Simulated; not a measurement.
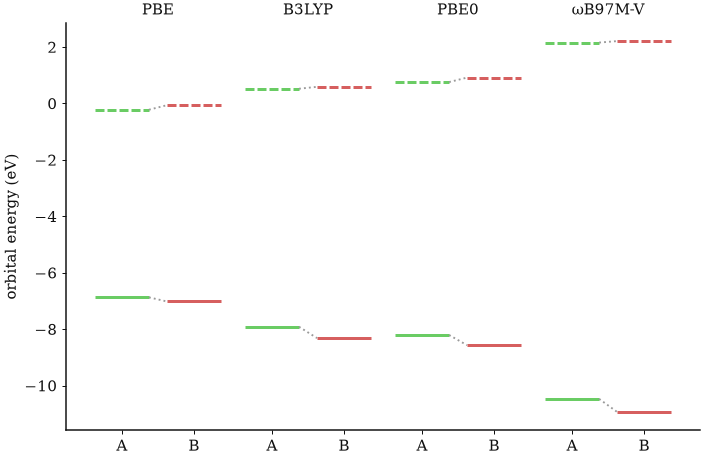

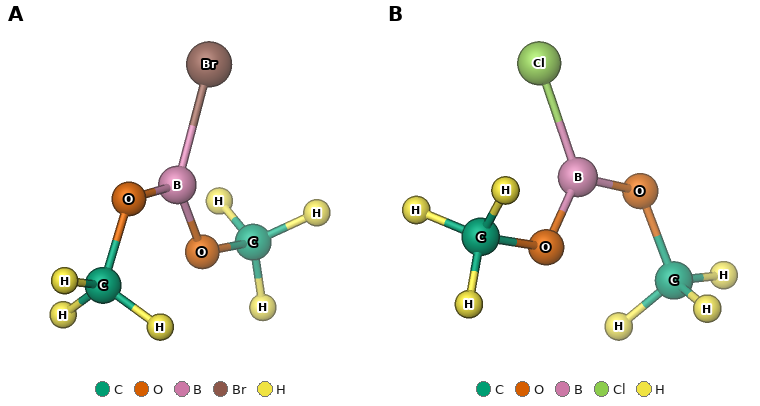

One change: A, C₂H₆BBrO₂ (SMILES COB(Br)OC), becomes B, C₂H₆BClO₂ (SMILES COB(Cl)OC). Br on B is replaced by Cl. HOMO (solid) and LUMO (dashed) computed in def2-TZVPP at PBE0-D4/def2-TZVP geometries, both minima by their frequencies, gas phase. Empty levels above zero depend strongly on the basis.

What does the change do to HOMO and LUMO?

Answer. PBE: the HOMO falls by 0.15 eV, the LUMO rises by 0.16 eV, and the separation goes from 6.65 to 6.96 eV. B3LYP: the HOMO falls by 0.40 eV, the LUMO rises by 0.07 eV, and the separation goes from 8.44 to 8.91 eV. PBE0: the HOMO falls by 0.36 eV, the LUMO rises by 0.16 eV, and the separation goes from 8.96 to 9.48 eV. ωB97M-V: the HOMO falls by 0.46 eV, the LUMO rises by 0.05 eV, and the separation goes from 12.63 to 13.14 eV.

Do the functionals agree on the effect?

Answer. They agree on the direction for both levels; the HOMO shift lies between −0.46 and −0.15 eV and the LUMO shift between 0.05 and 0.16 eV, while the separations themselves differ by up to 6.2 eV between functionals.

Note: one conformer of each flexible molecule.
